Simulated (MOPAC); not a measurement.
# Run report: C2H4CuNO, energy and gradient calculation

System: C2H4CuNO, SMILES CC#[N+][Cu-][OH].
Method: PM6, closed shell (MOPAC 23.2.5).

The geometry comes from this level: GFN2-xTB.

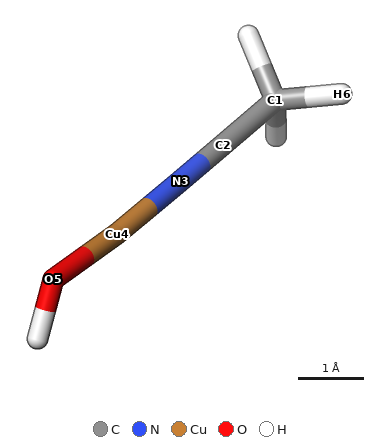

**Figure 1.** The structure (stick view, seen at a tilt; atoms are numbered from 1 in the order of the input). Sticks mark near contacts.

## Summary

- outcome: converged
- total energy: −52.469248 hartree
- dispersion energy: 0.000000 hartree
- heat of formation: 26.40 kcal/mol
- basis functions: 29
- largest force: 5.099 eV/Å
- HOMO: −8.18 eV
- LUMO: 0.30 eV
- dipole moment: 8.57 D
- hardware: 1 thread of Arm Neoverse N1, 98 GiB of memory available, shared host
- peak memory: 0.071 GiB

MOPAC's energies along a path are heats of formation.

## Input file (calc.mop)
```
PM6 1SCF BONDS GRADIENTS DISP AUX(PRECISION=6) THREADS=1
C2H4CuNO, PM6

C      0.408980 1    -1.973190 1     0.816820 1
C      0.182270 1    -0.672750 1     0.272030 1
N     -0.006370 1     0.376120 1    -0.172570 1
Cu    -0.278620 1     1.898450 1    -0.830980 1
O     -0.434000 1     3.428660 1    -1.546270 1
H      1.056700 1    -1.903640 1     1.691420 1
H     -0.542940 1    -2.416880 1     1.110370 1
H      0.883960 1    -2.607820 1     0.068270 1
H     -1.269990 1     3.871060 1    -1.409090 1
```

Launched with:
```bash
mopac calc.mop
```

## What the program printed
```
MOPAC v23.2.5
PM6 CALCULATION RESULTS

 *  PM6        - The PM6 Hamiltonian to be used
 *  1SCF       - DO 1 SCF AND THEN STOP
 *  THREADS=1  - MULTI-THREADING NOT USED
 *  AUX        - OUTPUT AUXILIARY INFORMATION
 *  GRADIENTS  - ALL GRADIENTS TO BE PRINTED
 *  DISP       - PRINT DISPERSION AND HYDROGEN BOND ENERGIES
 *  BONDS      - FINAL BOND-ORDER MATRIX TO BE PRINTED
PM6 1SCF BONDS GRADIENTS DISP AUX(PRECISION=6) THREADS=1
 C2H4CuNO, PM6

   ATOM   CHEMICAL          X               Y               Z
  NUMBER   SYMBOL      (ANGSTROMS)     (ANGSTROMS)     (ANGSTROMS)

     1       C          0.40898000  *  -1.97319000  *   0.81682000  *
     2       C          0.18227000  *  -0.67275000  *   0.27203000  *
     3       N         -0.00637000  *   0.37612000  *  -0.17257000  *
     4      Cu         -0.27862000  *   1.89845000  *  -0.83098000  *
     5       O         -0.43400000  *   3.42866000  *  -1.54627000  *
     6       H          1.05670000  *  -1.90364000  *   1.69142000  *
     7       H         -0.54294000  *  -2.41688000  *   1.11037000  *
     8       H          0.88396000  *  -2.60782000  *   0.06827000  *
     9       H         -1.26999000  *   3.87106000  *  -1.40909000  *

          CARTESIAN COORDINATES

    NO.       ATOM           X           Y           Z

     1         C          0.4090     -1.9732      0.8168
     2         C          0.1823     -0.6728      0.2720
     3         N         -0.0064      0.3761     -0.1726
     4        Cu         -0.2786      1.8984     -0.8310
     5         O         -0.4340      3.4287     -1.5463
     6         H          1.0567     -1.9036      1.6914
     7         H         -0.5429     -2.4169      1.1104
     8         H          0.8840     -2.6078      0.0683
     9         H         -1.2700      3.8711     -1.4091

           Empirical Formula: C2 H4 N O Cu  =     9 atoms

      MOLECULAR POINT GROUP   :   C1

      RHF CALCULATION, NO. OF DOUBLY OCCUPIED LEVELS = 17

 -------------------------------------------------------------------------------
 PM6 1SCF BONDS GRADIENTS DISP AUX(PRECISION=6) THREADS=1
 C2H4CuNO, PM6

     1SCF WAS SPECIFIED, SO BFGS WAS NOT USED
     SCF FIELD WAS ACHIEVED

                              PM6 CALCULATION

          FINAL HEAT OF FORMATION =         26.39719 KCAL/MOL =     110.44583 KJ/MOL

          TOTAL ENERGY            =     -32924.94987 KCAL/MOL = ELECTRONIC ENERGY + CORE-CORE REPULSION
          ENERGY OF ATOMS         =      32951.34706 KCAL/MOL
                              SUM =         26.39719 KCAL/MOL
          DISPERSION ENERGY       =          0.00000 KCAL/MOL
                              SUM =         26.39719 KCAL/MOL = FINAL HEAT OF FORMATION

          TOTAL ENERGY            =      -1427.76096 EV
          ELECTRONIC ENERGY       =      -3876.85457 EV
          CORE-CORE REPULSION     =       2449.09361 EV
          COSMO AREA              =        117.36 SQUARE ANGSTROMS
          COSMO VOLUME            =         91.31 CUBIC ANGSTROMS

          GRADIENT NORM           =        140.45487          =       46.81829 PER ATOM
          IONIZATION POTENTIAL    =          8.184134 EV
          HOMO LUMO ENERGIES (EV) =         -8.184  0.297
          NO. OF FILLED LEVELS    =         17
          MOLECULAR WEIGHT        =        121.6057         POINT GROUP:  C1

          MOLECULAR DIMENSIONS (Angstroms)

            Atom       Atom       Distance
            H     9    H     8     6.98556
            O     5    H     7     2.41655
            H     6    H     9     1.61170

          SCF CALCULATIONS        =          1

          WALL-CLOCK TIME         =      0.016 SECONDS
          COMPUTATION TIME        =      0.016 SECONDS

          LARGEST ATOMIC GRADIENTS

          Atom     Label                     Cartesian Gradients           Cartesian Coordinates       |Gradient|
                                           X          Y          Z        X          Y          Z

             5       O                  24.246   -106.333     43.924   -0.43400    3.42866   -1.54627    117.575
             4      Cu                  -7.640     49.910    -22.512   -0.27862    1.89845   -0.83098     55.283
             3       N                  -5.712     42.691    -19.451   -0.00637    0.37612   -0.17257     47.260
             8       H                  -5.204     10.793      4.336    0.88396   -2.60782    0.06827     12.742
             7       H                   7.219      9.257     -4.821   -0.54294   -2.41688    1.11037     12.691
             6       H                  -6.454      4.357     -9.421    1.05670   -1.90364    1.69142     12.223
             9       H                  -7.596     -3.707      5.211   -1.26999    3.87106   -1.40909      9.930
             1       C                   1.132     -5.916      2.244    0.40898   -1.97319    0.81682      6.428
             2       C                   0.009     -1.052      0.490    0.18227   -0.67275    0.27203      1.161

       FINAL  POINT  AND  DERIVATIVES

   PARAMETER     ATOM    TYPE            VALUE        GRADIENT
      1          1  C    CARTESIAN X     0.408980      1.132382  KCAL/ANGSTROM
      2          1  C    CARTESIAN Y    -1.973190     -5.915596  KCAL/ANGSTROM
      3          1  C    CARTESIAN Z     0.816820      2.244438  KCAL/ANGSTROM
      4          2  C    CARTESIAN X     0.182270      0.009303  KCAL/ANGSTROM
      5          2  C    CARTESIAN Y    -0.672750     -1.052421  KCAL/ANGSTROM
      6          2  C    CARTESIAN Z     0.272030      0.489504  KCAL/ANGSTROM
      7          3  N    CARTESIAN X    -0.006370     -5.712250  KCAL/ANGSTROM
      8          3  N    CARTESIAN Y     0.376120     42.690829  KCAL/ANGSTROM
      9          3  N    CARTESIAN Z    -0.172570    -19.451497  KCAL/ANGSTROM
     10          4 Cu    CARTESIAN X    -0.278620     -7.640299  KCAL/ANGSTROM
     11          4 Cu    CARTESIAN Y     1.898450     49.910131  KCAL/ANGSTROM
     12          4 Cu    CARTESIAN Z    -0.830980    -22.511620  KCAL/ANGSTROM
     13          5  O    CARTESIAN X    -0.434000     24.245653  KCAL/ANGSTROM
     14          5  O    CARTESIAN Y     3.428660   -106.332663  KCAL/ANGSTROM
     15          5  O    CARTESIAN Z    -1.546270     43.924296  KCAL/ANGSTROM
     16          6  H    CARTESIAN X     1.056700     -6.453753  KCAL/ANGSTROM
     17          6  H    CARTESIAN Y    -1.903640      4.356620  KCAL/ANGSTROM
     18          6  H    CARTESIAN Z     1.691420     -9.421239  KCAL/ANGSTROM
     19          7  H    CARTESIAN X    -0.542940      7.218869  KCAL/ANGSTROM
     20          7  H    CARTESIAN Y    -2.416880      9.257398  KCAL/ANGSTROM
     21          7  H    CARTESIAN Z     1.110370     -4.821034  KCAL/ANGSTROM
     22          8  H    CARTESIAN X     0.883960     -5.203984  KCAL/ANGSTROM
     23          8  H    CARTESIAN Y    -2.607820     10.792927  KCAL/ANGSTROM
     24          8  H    CARTESIAN Z     0.068270      4.335663  KCAL/ANGSTROM
     25          9  H    CARTESIAN X    -1.269990     -7.595921  KCAL/ANGSTROM
     26          9  H    CARTESIAN Y     3.871060     -3.707224  KCAL/ANGSTROM
     27          9  H    CARTESIAN Z    -1.409090      5.211490  KCAL/ANGSTROM

   ATOM   CHEMICAL          X               Y               Z
  NUMBER   SYMBOL      (ANGSTROMS)     (ANGSTROMS)     (ANGSTROMS)

     1       C          0.40898000  *  -1.97319000  *   0.81682000  *
     2       C          0.18227000  *  -0.67275000  *   0.27203000  *
     3       N         -0.00637000  *   0.37612000  *  -0.17257000  *
     4      Cu         -0.27862000  *   1.89845000  *  -0.83098000  *
     5       O         -0.43400000  *   3.42866000  *  -1.54627000  *
     6       H          1.05670000  *  -1.90364000  *   1.69142000  *
     7       H         -0.54294000  *  -2.41688000  *   1.11037000  *
     8       H          0.88396000  *  -2.60782000  *   0.06827000  *
     9       H         -1.26999000  *   3.87106000  *  -1.40909000  *

                             CARTESIAN COORDINATES

   1    C        0.408980000    -1.973190000     0.816820000
   2    C        0.182270000    -0.672750000     0.272030000
   3    N       -0.006370000     0.376120000    -0.172570000
   4   Cu       -0.278620000     1.898450000    -0.830980000
   5    O       -0.434000000     3.428660000    -1.546270000
   6    H        1.056700000    -1.903640000     1.691420000
   7    H       -0.542940000    -2.416880000     1.110370000
   8    H        0.883960000    -2.607820000     0.068270000
   9    H       -1.269990000     3.871060000    -1.409090000

           Empirical Formula: C2 H4 N O Cu  =     9 atoms

      MOLECULAR POINT GROUP   :   C1

                  EIGENVALUES
 -33.43691 -28.21433 -25.78275 -20.26681 -17.00212 -16.80592 -16.80137 -14.45390
 -14.23525 -13.84948 -11.33184 -11.10716 -10.31824 -10.31819  -9.64149  -8.32031
  -8.18413   0.29675   0.30004   2.05929   2.98194   4.25392   4.26494   5.03801
   5.61031   7.85834 125.46091 125.49673 125.80635

              NET ATOMIC CHARGES AND DIPOLE CONTRIBUTIONS

  ATOM NO.   TYPE          CHARGE      No. of ELECS.   s-Pop       p-Pop       d-Pop
    1          C          -0.412314        4.4123     1.06349     3.34882
    2          C           0.023288        3.9767     1.11035     2.86636
    3          N          -0.129580        5.1296     1.65088     3.47870
    4         Cu           0.588381       10.4116     0.74132     0.00265     9.66766
    5          O          -0.928158        6.9282     1.80661     5.12155
    6          H           0.191939        0.8081     0.80806
    7          H           0.190961        0.8090     0.80904
    8          H           0.192203        0.8078     0.80780
    9          H           0.283280        0.7167     0.71672
 DIPOLE           X         Y         Z       TOTAL
 POINT-CHG.    -0.074    -7.434     3.789     8.344
 HYBRID        -0.236    -0.159     0.183     0.338
 SUM           -0.310    -7.593     3.971     8.575

          ATOMIC ORBITAL ELECTRON POPULATIONS

     Atom    s        px        py        pz      x^2-y^2     xz        z^2       yz        xy
    1  C   1.06349   1.19021   0.99650   1.16211
    2  C   1.11035   0.95866   0.94703   0.96068
    3  N   1.65088   1.14115   1.19091   1.14663
    4 Cu   0.74132   0.00016   0.00199   0.00049   1.89413   1.98597   1.95881   1.89229   1.93646
    5  O   1.80661   1.52592   1.68141   1.91422
    6  H   0.80806
    7  H   0.80904
    8  H   0.80780
    9  H   0.71672

          BONDING CONTRIBUTION OF EACH M.O.

  1.5593  1.9470  1.2096  1.3592  1.8102  1.8706  1.8740  1.3029  1.6864  1.4280
  0.4259  0.3252  0.0028  0.0018  0.4220  0.1336  0.2635 -2.1448 -2.1276 -1.9844
 -1.9054 -1.9344 -1.9342 -1.8872 -1.8714 -1.8225 -0.0006 -0.0004 -0.0089

            (VALENCIES)   BOND ORDERS

     1  C     (3.894)     2  C 1.026     6  H 0.944     7  H 0.944     8  H 0.944     3  N 0.030

     2  C     (3.965)     3  N 2.754     1  C 1.026     4 Cu 0.159     5  O 0.014

     3  N     (3.330)     2  C 2.754     4 Cu 0.434     5  O 0.074     1  C 0.030     7  H 0.012     8  H 0.012
                          6  H 0.012

     4 Cu     (1.113)     5  O 0.507     3  N 0.434     2  C 0.159

     5  O     (1.510)     9  H 0.914     4 Cu 0.507     3  N 0.074     2  C 0.014

     6  H     (0.963)     1  C 0.944     3  N 0.012

     7  H     (0.964)     1  C 0.944     3  N 0.012

     8  H     (0.963)     1  C 0.944     3  N 0.012

     9  H     (0.920)     5  O 0.914

 *                    *
 * JOB ENDED NORMALLY *
 *                    *

 TOTAL JOB TIME:             0.03 SECONDS

 == MOPAC DONE ==
```

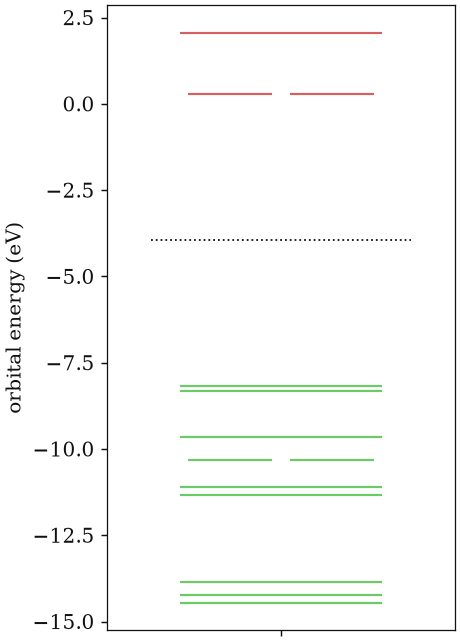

**Figure 2.** Orbital energies near the frontier; the dotted line parts filled from empty levels, and levels within 0.02 eV of each other stand side by side. Highest filled −8.18 eV, lowest empty 0.30 eV, 8.48 eV apart.
